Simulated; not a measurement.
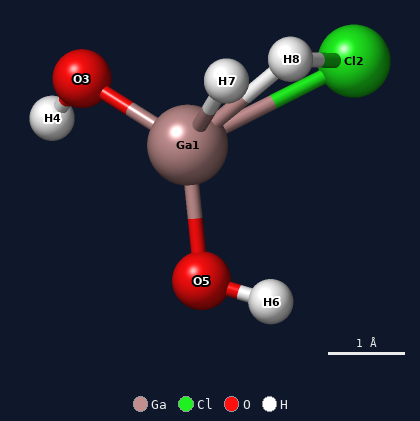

The starting structure (ball-and-stick view, seen at an oblique angle; atoms are numbered from 1 in the order of the input). Sticks mark near contacts. Bond lengths as drawn: Cl–Ga 2.53 Å, Cl–H 1.56 Å, Ga–H 1.72 to 1.93 Å, Ga–O 1.80 to 1.81 Å and H–O 0.98 Å.

## Run report: GaH₄ClO₂, molecular dynamics (part 1 of 5)

GaH₄ClO₂, computed with RKS revPBE/def2-SVP.

It belongs to a series of runs on one base structure; here: dynamics from the highest image of the converged band. Figures and captions count atoms from 1; the log counts them from 0 in places.

Output:
```
Engine: dft, aarch64-unknown-linux-gnu
Functional definition: revPBE
  parameter kappa = 1.245
  parameter beta = 0.06672455060314922
  exchange = pbe_x(kappa = kappa, mu = beta*pi^2/3)
  correlation = pbe_c(beta = beta)
1068 factors; their error is unknown
mean field evaluation 1: about -69027.3392 eV, gradient 8.4e1 eV
mean field evaluation 2: about -68911.9258 eV, gradient 2.3e2 eV
mean field evaluation 4: about -69038.5082 eV, gradient 2.3e1 eV
mean field evaluation 8: about -69039.5750 eV, gradient 2.3e-1 eV
mean field evaluation 16: about -69039.5293 eV, gradient 1.7e-4 eV
mean field -69039.52930600 eV, -2537.1559053217 hartree, gradient 3.3e-5 eV, S^2 0.000000; 0 other end points of the search recorded, 0 dependent functions left out
the calculation of the forces begins
reference -69039.52935314 eV, -2537.1559070540 hartree; 34, 34 occupied and 64, 64 virtual orbitals, 1068 factors
md step     0: t =     0.00 fs  T =   300.0 K  F+E_penalty+E_count = -69039.52930600 eV  E_kin = 0.232668 eV  conserved = -69039.29663800 eV  (27 SCF iters)
these checks for a lower state are left out or cut short: starts, cluster_reference, orbital_swaps, neighbouring_geometries, increment
1068 factors; their error is unknown
mean field -69039.52767358 eV, -2537.1558453314 hartree, gradient 8.9e-6 eV, S^2 0.000000; 0 other end points of the search recorded, 0 dependent functions left out
the calculation of the forces begins
reference -69039.52772071 eV, -2537.1558470633 hartree; 34, 34 occupied and 64, 64 virtual orbitals, 1068 factors
md step     1: t =     0.50 fs  T =   297.9 K  F+E_penalty+E_count = -69039.52767358 eV  E_kin = 0.231068 eV  conserved = -69039.29660546 eV  (31 SCF iters)
[... from here on the SCF iterations and repeated set-up lines of each step are left out, up to the last step ...]
md step     2: t =     1.00 fs  T =   292.3 K  F+E_penalty+E_count = -69039.52324363 eV  E_kin = 0.226708 eV  conserved = -69039.29653514 eV  (31 SCF iters)
md step     3: t =     1.50 fs  T =   284.5 K  F+E_penalty+E_count = -69039.51710556 eV  E_kin = 0.220646 eV  conserved = -69039.29645990 eV  (31 SCF iters)
md step     4: t =     2.00 fs  T =   276.0 K  F+E_penalty+E_count = -69039.51044691 eV  E_kin = 0.214038 eV  conserved = -69039.29640894 eV  (30 SCF iters)
md step     5: t =     2.50 fs  T =   267.8 K  F+E_penalty+E_count = -69039.50408636 eV  E_kin = 0.207687 eV  conserved = -69039.29639947 eV  (30 SCF iters)
md step     6: t =     3.00 fs  T =   260.2 K  F+E_penalty+E_count = -69039.49819934 eV  E_kin = 0.201767 eV  conserved = -69039.29643238 eV  (30 SCF iters)
md step     7: t =     3.50 fs  T =   252.5 K  F+E_penalty+E_count = -69039.49230552 eV  E_kin = 0.195814 eV  conserved = -69039.29649160 eV  (30 SCF iters)
md step     8: t =     4.00 fs  T =   243.7 K  F+E_penalty+E_count = -69039.48552003 eV  E_kin = 0.188971 eV  conserved = -69039.29654885 eV  (30 SCF iters)
md step     9: t =     4.50 fs  T =   232.6 K  F+E_penalty+E_count = -69039.47700017 eV  E_kin = 0.180428 eV  conserved = -69039.29657199 eV  (30 SCF iters)
md step    10: t =     5.00 fs  T =   219.1 K  F+E_penalty+E_count = -69039.46644596 eV  E_kin = 0.169907 eV  conserved = -69039.29653848 eV  (30 SCF iters)
md step    11: t =     5.50 fs  T =   203.7 K  F+E_penalty+E_count = -69039.45443730 eV  E_kin = 0.157987 eV  conserved = -69039.29645060 eV  (30 SCF iters)
md step    12: t =     6.00 fs  T =   188.3 K  F+E_penalty+E_count = -69039.44238491 eV  E_kin = 0.146045 eV  conserved = -69039.29634023 eV  (30 SCF iters)
md step    13: t =     6.50 fs  T =   175.1 K  F+E_penalty+E_count = -69039.43202477 eV  E_kin = 0.135768 eV  conserved = -69039.29625691 eV  (30 SCF iters)
md step    14: t =     7.00 fs  T =   165.6 K  F+E_penalty+E_count = -69039.42466033 eV  E_kin = 0.128422 eV  conserved = -69039.29623821 eV  (30 SCF iters)
md step    15: t =     7.50 fs  T =   160.3 K  F+E_penalty+E_count = -69039.42059059 eV  E_kin = 0.124304 eV  conserved = -69039.29628625 eV  (30 SCF iters)
md step    16: t =     8.00 fs  T =   158.2 K  F+E_penalty+E_count = -69039.41908580 eV  E_kin = 0.122720 eV  conserved = -69039.29636531 eV  (30 SCF iters)
md step    17: t =     8.50 fs  T =   157.9 K  F+E_penalty+E_count = -69039.41892267 eV  E_kin = 0.122495 eV  conserved = -69039.29642764 eV  (28 SCF iters)
md step    18: t =     9.00 fs  T =   158.2 K  F+E_penalty+E_count = -69039.41911443 eV  E_kin = 0.122673 eV  conserved = -69039.29644159 eV  (30 SCF iters)
md step    19: t =     9.50 fs  T =   158.6 K  F+E_penalty+E_count = -69039.41940941 eV  E_kin = 0.123005 eV  conserved = -69039.29640448 eV  (30 SCF iters)
md step    20: t =    10.00 fs  T =   159.9 K  F+E_penalty+E_count = -69039.42035049 eV  E_kin = 0.124014 eV  conserved = -69039.29633697 eV  (30 SCF iters)
md step    21: t =    10.50 fs  T =   163.4 K  F+E_penalty+E_count = -69039.42296580 eV  E_kin = 0.126697 eV  conserved = -69039.29626917 eV  (30 SCF iters)
md step    22: t =    11.00 fs  T =   170.3 K  F+E_penalty+E_count = -69039.42830270 eV  E_kin = 0.132076 eV  conserved = -69039.29622707 eV  (30 SCF iters)
md step    23: t =    11.50 fs  T =   181.5 K  F+E_penalty+E_count = -69039.43701392 eV  E_kin = 0.140789 eV  conserved = -69039.29622456 eV  (30 SCF iters)
md step    24: t =    12.00 fs  T =   197.1 K  F+E_penalty+E_count = -69039.44912785 eV  E_kin = 0.152867 eV  conserved = -69039.29626119 eV  (30 SCF iters)
md step    25: t =    12.50 fs  T =   216.3 K  F+E_penalty+E_count = -69039.46405665 eV  E_kin = 0.167733 eV  conserved = -69039.29632331 eV  (30 SCF iters)
md step    26: t =    13.00 fs  T =   237.8 K  F+E_penalty+E_count = -69039.48083203 eV  E_kin = 0.184448 eV  conserved = -69039.29638450 eV  (30 SCF iters)
md step    27: t =    13.50 fs  T =   260.6 K  F+E_penalty+E_count = -69039.49851415 eV  E_kin = 0.202097 eV  conserved = -69039.29641696 eV  (30 SCF iters)
md step    28: t =    14.00 fs  T =   284.0 K  F+E_penalty+E_count = -69039.51662500 eV  E_kin = 0.220222 eV  conserved = -69039.29640343 eV  (29 SCF iters)
md step    29: t =    14.50 fs  T =   308.2 K  F+E_penalty+E_count = -69039.53540863 eV  E_kin = 0.239058 eV  conserved = -69039.29635074 eV  (28 SCF iters)
md step    30: t =    15.00 fs  T =   334.5 K  F+E_penalty+E_count = -69039.55571977 eV  E_kin = 0.259429 eV  conserved = -69039.29629089 eV  (28 SCF iters)
md step    31: t =    15.50 fs  T =   363.9 K  F+E_penalty+E_count = -69039.57851292 eV  E_kin = 0.282243 eV  conserved = -69039.29626977 eV  (28 SCF iters)
md step    32: t =    16.00 fs  T =   396.9 K  F+E_penalty+E_count = -69039.60415767 eV  E_kin = 0.307843 eV  conserved = -69039.29631513 eV  (28 SCF iters)
md step    33: t =    16.50 fs  T =   432.7 K  F+E_penalty+E_count = -69039.63202768 eV  E_kin = 0.335613 eV  conserved = -69039.29641453 eV  (28 SCF iters)
md step    34: t =    17.00 fs  T =   469.6 K  F+E_penalty+E_count = -69039.66069103 eV  E_kin = 0.364172 eV  conserved = -69039.29651926 eV  (28 SCF iters)
md step    35: t =    17.50 fs  T =   505.5 K  F+E_penalty+E_count = -69039.68863712 eV  E_kin = 0.392062 eV  conserved = -69039.29657513 eV  (29 SCF iters)
md step    36: t =    18.00 fs  T =   539.6 K  F+E_penalty+E_count = -69039.71508464 eV  E_kin = 0.418527 eV  conserved = -69039.29655749 eV  (29 SCF iters)
md step    37: t =    18.50 fs  T =   572.3 K  F+E_penalty+E_count = -69039.74035321 eV  E_kin = 0.443869 eV  conserved = -69039.29648465 eV  (28 SCF iters)
md step    38: t =    19.00 fs  T =   605.0 K  F+E_penalty+E_count = -69039.76558280 eV  E_kin = 0.469177 eV  conserved = -69039.29640554 eV  (29 SCF iters)
md step    39: t =    19.50 fs  T =   639.1 K  F+E_penalty+E_count = -69039.79199817 eV  E_kin = 0.495630 eV  conserved = -69039.29636798 eV  (30 SCF iters)
md step    40: t =    20.00 fs  T =   675.4 K  F+E_penalty+E_count = -69039.82018242 eV  E_kin = 0.523790 eV  conserved = -69039.29639230 eV  (30 SCF iters)
md step    41: t =    20.50 fs  T =   713.4 K  F+E_penalty+E_count = -69039.84975921 eV  E_kin = 0.553294 eV  conserved = -69039.29646556 eV  (29 SCF iters)
md step    42: t =    21.00 fs  T =   751.7 K  F+E_penalty+E_count = -69039.87958155 eV  E_kin = 0.583026 eV  conserved = -69039.29655511 eV  (30 SCF iters)
md step    43: t =    21.50 fs  T =   788.6 K  F+E_penalty+E_count = -69039.90823268 eV  E_kin = 0.611605 eV  conserved = -69039.29662772 eV  (30 SCF iters)
md step    44: t =    22.00 fs  T =   822.5 K  F+E_penalty+E_count = -69039.93455698 eV  E_kin = 0.637897 eV  conserved = -69039.29666006 eV  (30 SCF iters)
md step    45: t =    22.50 fs  T =   852.8 K  F+E_penalty+E_count = -69039.95803889 eV  E_kin = 0.661396 eV  conserved = -69039.29664244 eV  (30 SCF iters)
md step    46: t =    23.00 fs  T =   879.9 K  F+E_penalty+E_count = -69039.97895849 eV  E_kin = 0.682377 eV  conserved = -69039.29658120 eV  (30 SCF iters)
md step    47: t =    23.50 fs  T =   904.9 K  F+E_penalty+E_count = -69039.99828354 eV  E_kin = 0.701782 eV  conserved = -69039.29650107 eV  (29 SCF iters)
md step    48: t =    24.00 fs  T =   929.4 K  F+E_penalty+E_count = -69040.01726716 eV  E_kin = 0.720825 eV  conserved = -69039.29644231 eV  (29 SCF iters)
md step    49: t =    24.50 fs  T =   954.6 K  F+E_penalty+E_count = -69040.03682062 eV  E_kin = 0.740377 eV  conserved = -69039.29644356 eV  (29 SCF iters)
md step    50: t =    25.00 fs  T =   980.5 K  F+E_penalty+E_count = -69040.05694005 eV  E_kin = 0.760427 eV  conserved = -69039.29651331 eV  (29 SCF iters)
md step    51: t =    25.50 fs  T =  1005.7 K  F+E_penalty+E_count = -69040.07659888 eV  E_kin = 0.779985 eV  conserved = -69039.29661413 eV  (30 SCF iters)
md step    52: t =    26.00 fs  T =  1028.5 K  F+E_penalty+E_count = -69040.09431958 eV  E_kin = 0.797639 eV  conserved = -69039.29668104 eV  (30 SCF iters)
md step    53: t =    26.50 fs  T =  1047.6 K  F+E_penalty+E_count = -69040.10913770 eV  E_kin = 0.812469 eV  conserved = -69039.29666879 eV  (30 SCF iters)
md step    54: t =    27.00 fs  T =  1063.3 K  F+E_penalty+E_count = -69040.12126437 eV  E_kin = 0.824676 eV  conserved = -69039.29658883 eV  (30 SCF iters)
md step    55: t =    27.50 fs  T =  1077.2 K  F+E_penalty+E_count = -69040.13190688 eV  E_kin = 0.835406 eV  conserved = -69039.29650095 eV  (30 SCF iters)
md step    56: t =    28.00 fs  T =  1090.7 K  F+E_penalty+E_count = -69040.14239001 eV  E_kin = 0.845930 eV  conserved = -69039.29646034 eV  (28 SCF iters)
md step    57: t =    28.50 fs  T =  1104.8 K  F+E_penalty+E_count = -69040.15333584 eV  E_kin = 0.856861 eV  conserved = -69039.29647467 eV  (30 SCF iters)
md step    58: t =    29.00 fs  T =  1119.2 K  F+E_penalty+E_count = -69040.16453586 eV  E_kin = 0.868027 eV  conserved = -69039.29650896 eV  (30 SCF iters)
md step    59: t =    29.50 fs  T =  1133.3 K  F+E_penalty+E_count = -69040.17545358 eV  E_kin = 0.878927 eV  conserved = -69039.29652629 eV  (30 SCF iters)
md step    60: t =    30.00 fs  T =  1146.6 K  F+E_penalty+E_count = -69040.18578255 eV  E_kin = 0.889266 eV  conserved = -69039.29651676 eV  (30 SCF iters)
md step    61: t =    30.50 fs  T =  1159.3 K  F+E_penalty+E_count = -69040.19561857 eV  E_kin = 0.899123 eV  conserved = -69039.29649534 eV  (30 SCF iters)
md step    62: t =    31.00 fs  T =  1171.8 K  F+E_penalty+E_count = -69040.20525735 eV  E_kin = 0.908777 eV  conserved = -69039.29648082 eV  (30 SCF iters)
md step    63: t =    31.50 fs  T =  1184.2 K  F+E_penalty+E_count = -69040.21491014 eV  E_kin = 0.918430 eV  conserved = -69039.29648061 eV  (30 SCF iters)
md step    64: t =    32.00 fs  T =  1196.7 K  F+E_penalty+E_count = -69040.22458076 eV  E_kin = 0.928091 eV  conserved = -69039.29648941 eV  (30 SCF iters)
md step    65: t =    32.50 fs  T =  1209.0 K  F+E_penalty+E_count = -69040.23414268 eV  E_kin = 0.937648 eV  conserved = -69039.29649489 eV  (30 SCF iters)
md step    66: t =    33.00 fs  T =  1221.1 K  F+E_penalty+E_count = -69040.24351088 eV  E_kin = 0.947020 eV  conserved = -69039.29649066 eV  (30 SCF iters)
md step    67: t =    33.50 fs  T =  1233.0 K  F+E_penalty+E_count = -69040.25276669 eV  E_kin = 0.956294 eV  conserved = -69039.29647312 eV  (30 SCF iters)
md step    68: t =    34.00 fs  T =  1245.3 K  F+E_penalty+E_count = -69040.26221557 eV  E_kin = 0.965772 eV  conserved = -69039.29644308 eV  (31 SCF iters)
md step    69: t =    34.50 fs  T =  1258.4 K  F+E_penalty+E_count = -69040.27236588 eV  E_kin = 0.975956 eV  conserved = -69039.29640940 eV  (30 SCF iters)
md step    70: t =    35.00 fs  T =  1273.1 K  F+E_penalty+E_count = -69040.28376026 eV  E_kin = 0.987365 eV  conserved = -69039.29639558 eV  (29 SCF iters)
md step    71: t =    35.50 fs  T =  1289.6 K  F+E_penalty+E_count = -69040.29659611 eV  E_kin = 1.000167 eV  conserved = -69039.29642904 eV  (29 SCF iters)
md step    72: t =    36.00 fs  T =  1307.2 K  F+E_penalty+E_count = -69040.31034093 eV  E_kin = 1.013835 eV  conserved = -69039.29650626 eV  (29 SCF iters)
md step    73: t =    36.50 fs  T =  1324.5 K  F+E_penalty+E_count = -69040.32380609 eV  E_kin = 1.027223 eV  conserved = -69039.29658289 eV  (29 SCF iters)
md step    74: t =    37.00 fs  T =  1340.0 K  F+E_penalty+E_count = -69040.33582818 eV  E_kin = 1.039226 eV  conserved = -69039.29660266 eV  (29 SCF iters)
md step    75: t =    37.50 fs  T =  1353.3 K  F+E_penalty+E_count = -69040.34610267 eV  E_kin = 1.049556 eV  conserved = -69039.29654665 eV  (29 SCF iters)
md step    76: t =    38.00 fs  T =  1365.5 K  F+E_penalty+E_count = -69040.35548255 eV  E_kin = 1.059037 eV  conserved = -69039.29644603 eV  (29 SCF iters)
md step    77: t =    38.50 fs  T =  1378.6 K  F+E_penalty+E_count = -69040.36551264 eV  E_kin = 1.069152 eV  conserved = -69039.29636029 eV  (30 SCF iters)
md step    78: t =    39.00 fs  T =  1394.1 K  F+E_penalty+E_count = -69040.37751836 eV  E_kin = 1.081177 eV  conserved = -69039.29634180 eV  (29 SCF iters)
md step    79: t =    39.50 fs  T =  1412.4 K  F+E_penalty+E_count = -69040.39178851 eV  E_kin = 1.095378 eV  conserved = -69039.29641038 eV  (29 SCF iters)
md step    80: t =    40.00 fs  T =  1432.2 K  F+E_penalty+E_count = -69040.40726317 eV  E_kin = 1.110718 eV  conserved = -69039.29654482 eV  (30 SCF iters)
md step    81: t =    40.50 fs  T =  1450.8 K  F+E_penalty+E_count = -69040.42187830 eV  E_kin = 1.125192 eV  conserved = -69039.29668627 eV  (29 SCF iters)
md step    82: t =    41.00 fs  T =  1465.7 K  F+E_penalty+E_count = -69040.43347673 eV  E_kin = 1.136713 eV  conserved = -69039.29676355 eV  (29 SCF iters)
md step    83: t =    41.50 fs  T =  1475.3 K  F+E_penalty+E_count = -69040.44091972 eV  E_kin = 1.144194 eV  conserved = -69039.29672585 eV  (30 SCF iters)
md step    84: t =    42.00 fs  T =  1480.6 K  F+E_penalty+E_count = -69040.44484410 eV  E_kin = 1.148261 eV  conserved = -69039.29658330 eV  (29 SCF iters)
md step    85: t =    42.50 fs  T =  1484.2 K  F+E_penalty+E_count = -69040.44747766 eV  E_kin = 1.151061 eV  conserved = -69039.29641683 eV  (29 SCF iters)
md step    86: t =    43.00 fs  T =  1489.3 K  F+E_penalty+E_count = -69040.45136999 eV  E_kin = 1.155029 eV  conserved = -69039.29634098 eV  (28 SCF iters)
md step    87: t =    43.50 fs  T =  1497.3 K  F+E_penalty+E_count = -69040.45767475 eV  E_kin = 1.161256 eV  conserved = -69039.29641862 eV  (29 SCF iters)
md step    88: t =    44.00 fs  T =  1506.8 K  F+E_penalty+E_count = -69040.46521478 eV  E_kin = 1.168608 eV  conserved = -69039.29660698 eV  (29 SCF iters)
md step    89: t =    44.50 fs  T =  1514.2 K  F+E_penalty+E_count = -69040.47112438 eV  E_kin = 1.174336 eV  conserved = -69039.29678819 eV  (29 SCF iters)
md step    90: t =    45.00 fs  T =  1516.0 K  F+E_penalty+E_count = -69040.47262660 eV  E_kin = 1.175771 eV  conserved = -69039.29685593 eV  (29 SCF iters)
md step    91: t =    45.50 fs  T =  1511.0 K  F+E_penalty+E_count = -69040.46865029 eV  E_kin = 1.171866 eV  conserved = -69039.29678404 eV  (29 SCF iters)
md step    92: t =    46.00 fs  T =  1500.4 K  F+E_penalty+E_count = -69040.46027545 eV  E_kin = 1.163651 eV  conserved = -69039.29662426 eV  (29 SCF iters)
md step    93: t =    46.50 fs  T =  1487.3 K  F+E_penalty+E_count = -69040.44997179 eV  E_kin = 1.153509 eV  conserved = -69039.29646301 eV  (29 SCF iters)
md step    94: t =    47.00 fs  T =  1474.9 K  F+E_penalty+E_count = -69040.44026314 eV  E_kin = 1.143887 eV  conserved = -69039.29637564 eV  (28 SCF iters)
md step    95: t =    47.50 fs  T =  1464.9 K  F+E_penalty+E_count = -69040.43253427 eV  E_kin = 1.136136 eV  conserved = -69039.29639857 eV  (28 SCF iters)
md step    96: t =    48.00 fs  T =  1456.9 K  F+E_penalty+E_count = -69040.42644530 eV  E_kin = 1.129926 eV  conserved = -69039.29651979 eV  (28 SCF iters)
md step    97: t =    48.50 fs  T =  1448.6 K  F+E_penalty+E_count = -69040.42012896 eV  E_kin = 1.123447 eV  conserved = -69039.29668151 eV  (28 SCF iters)
md step    98: t =    49.00 fs  T =  1436.8 K  F+E_penalty+E_count = -69040.41111020 eV  E_kin = 1.114311 eV  conserved = -69039.29679946 eV  (28 SCF iters)
md step    99: t =    49.50 fs  T =  1419.4 K  F+E_penalty+E_count = -69040.39762275 eV  E_kin = 1.100822 eV  conserved = -69039.29680090 eV  (28 SCF iters)
md step   100: t =    50.00 fs  T =  1396.5 K  F+E_penalty+E_count = -69040.37971354 eV  E_kin = 1.083042 eV  conserved = -69039.29667119 eV  (28 SCF iters)
md step   101: t =    50.50 fs  T =  1370.6 K  F+E_penalty+E_count = -69040.35942617 eV  E_kin = 1.062947 eV  conserved = -69039.29647872 eV  (28 SCF iters)
md step   102: t =    51.00 fs  T =  1345.4 K  F+E_penalty+E_count = -69040.33974466 eV  E_kin = 1.043407 eV  conserved = -69039.29633716 eV  (27 SCF iters)
md step   103: t =    51.50 fs  T =  1323.6 K  F+E_penalty+E_count = -69040.32286845 eV  E_kin = 1.026543 eV  conserved = -69039.29632578 eV  (28 SCF iters)
md step   104: t =    52.00 fs  T =  1305.6 K  F+E_penalty+E_count = -69040.30901618 eV  E_kin = 1.012584 eV  conserved = -69039.29643234 eV  (28 SCF iters)
md step   105: t =    52.50 fs  T =  1289.4 K  F+E_penalty+E_count = -69040.29659869 eV  E_kin = 1.000028 eV  conserved = -69039.29657091 eV  (28 SCF iters)
md step   106: t =    53.00 fs  T =  1272.4 K  F+E_penalty+E_count = -69040.28350676 eV  E_kin = 0.986857 eV  conserved = -69039.29664936 eV  (28 SCF iters)
md step   107: t =    53.50 fs  T =  1253.1 K  F+E_penalty+E_count = -69040.26851240 eV  E_kin = 0.971886 eV  conserved = -69039.29662678 eV  (28 SCF iters)
md step   108: t =    54.00 fs  T =  1231.9 K  F+E_penalty+E_count = -69040.25192852 eV  E_kin = 0.955406 eV  conserved = -69039.29652247 eV  (28 SCF iters)
md step   109: t =    54.50 fs  T =  1210.7 K  F+E_penalty+E_count = -69040.23533830 eV  E_kin = 0.938945 eV  conserved = -69039.29639282 eV  (28 SCF iters)
md step   110: t =    55.00 fs  T =  1192.0 K  F+E_penalty+E_count = -69040.22073230 eV  E_kin = 0.924435 eV  conserved = -69039.29629775 eV  (30 SCF iters)
md step   111: t =    55.50 fs  T =  1177.6 K  F+E_penalty+E_count = -69040.20957569 eV  E_kin = 0.913302 eV  conserved = -69039.29627350 eV  (30 SCF iters)
md step   112: t =    56.00 fs  T =  1168.1 K  F+E_penalty+E_count = -69040.20224284 eV  E_kin = 0.905925 eV  conserved = -69039.29631822 eV  (30 SCF iters)
md step   113: t =    56.50 fs  T =  1162.6 K  F+E_penalty+E_count = -69040.19804831 eV  E_kin = 0.901654 eV  conserved = -69039.29639404 eV  (30 SCF iters)
md step   114: t =    57.00 fs  T =  1159.7 K  F+E_penalty+E_count = -69040.19583684 eV  E_kin = 0.899390 eV  conserved = -69039.29644721 eV  (29 SCF iters)
md step   115: t =    57.50 fs  T =  1158.3 K  F+E_penalty+E_count = -69040.19480567 eV  E_kin = 0.898363 eV  conserved = -69039.29644245 eV  (29 SCF iters)
md step   116: t =    58.00 fs  T =  1158.7 K  F+E_penalty+E_count = -69040.19503193 eV  E_kin = 0.898642 eV  conserved = -69039.29639030 eV  (29 SCF iters)
md step   117: t =    58.50 fs  T =  1161.7 K  F+E_penalty+E_count = -69040.19730608 eV  E_kin = 0.900966 eV  conserved = -69039.29633979 eV  (29 SCF iters)
md step   118: t =    59.00 fs  T =  1168.3 K  F+E_penalty+E_count = -69040.20241090 eV  E_kin = 0.906079 eV  conserved = -69039.29633161 eV  (30 SCF iters)
```

Timing: the revPBE/def2-SVP dynamics run behind this (8 atoms in its input) took 5.4 min of wall time on 2 threads of Arm Neoverse V2, with a peak memory of 0.13 GiB. Launch command: `dft run input.yaml --threads 2 --pin off --max-ram 3072MiB --backend cpu --events-out ev --progress --plain --runs-dir out`. The host was shared, so the time is rough. The program was a development build.
